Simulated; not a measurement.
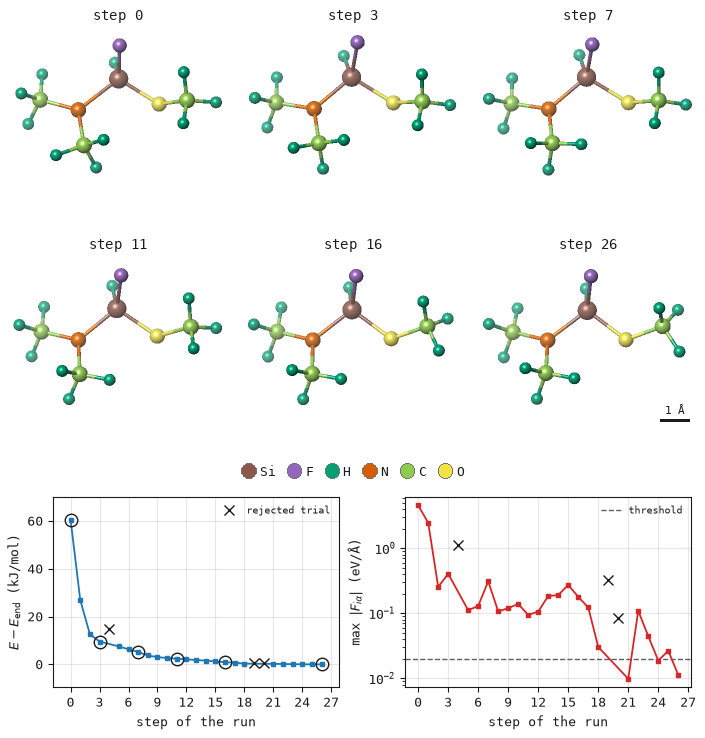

Frames of a relaxation of C3H10FNOSi, marked on the history of the run. A ball-and-stick model, seen at a tilt.

The run prepares the start of a later molecular dynamics calculation, from a guessed geometry.

These are results of an electronic-structure code, RKS PBE-D4/6-31G, not measurements. (no spin polarisation; force threshold 0.02 eV/Å; at most 40 steps)

Q: What happens along the run?

A: The atom that moves furthest after the best rigid fit is an H atom (1.08 Å). By element the largest moves are H 1.08 Å, O 0.51 Å, F 0.42 Å, C 0.32 Å, Si 0.28 Å, N 0.05 Å. Some distances before and after: F–Si 1.590 → 1.723 Å, N–Si 1.819 → 1.742 Å, O–Si 1.679 → 1.728 Å, H–Si 1.460 → 1.509 Å. Bond angles that change, for instance: H–Si–O 109.5° → 117.9°, F–Si–N 109.5° → 116.7°, F–Si–O 109.5° → 104.0°. Among other motions, groups turn about C–O by about 70°, C–N by about 50°, O–Si by about 45°. The energy falls by 60.4 kJ/mol in 23 accepted moves (26 points after the start). Largest force component: 4.6 eV/Å at the start, 0.011 eV/Å at the end. The line search rejected the trial steps at points 4, 19, 20 of the run, counted from 0. The forces were under the threshold at step 21 (counted from 0), but the run went on from there. From step 0 to 3: an H atom moves most (0.39 Å), energy −50.9 kJ/mol. From step 3 to 7: an H atom moves most (0.34 Å), energy −4.34 kJ/mol. From step 7 to 11: an H atom moves most (0.35 Å), energy −2.87 kJ/mol. From step 11 to 16: an H atom moves most (0.45 Å), energy −1.49 kJ/mol. From step 16 to 26: an H atom moves most (0.39 Å), energy −0.86 kJ/mol.

Limits of the set-up: the basis has no polarisation functions, which atoms past neon need.

Time and hardware: the PBE-D4/6-31G relaxation behind this (17 atoms in its input) needed 2.7 min on one thread of Arm Neoverse V2, with a peak memory of 0.19 GiB. Command: `dft run input.yaml --threads 1 --pin off --max-ram 2048MiB --backend cpu --events-out ev --progress --plain --runs-dir out`. The host was shared with other jobs. The program was a development build.
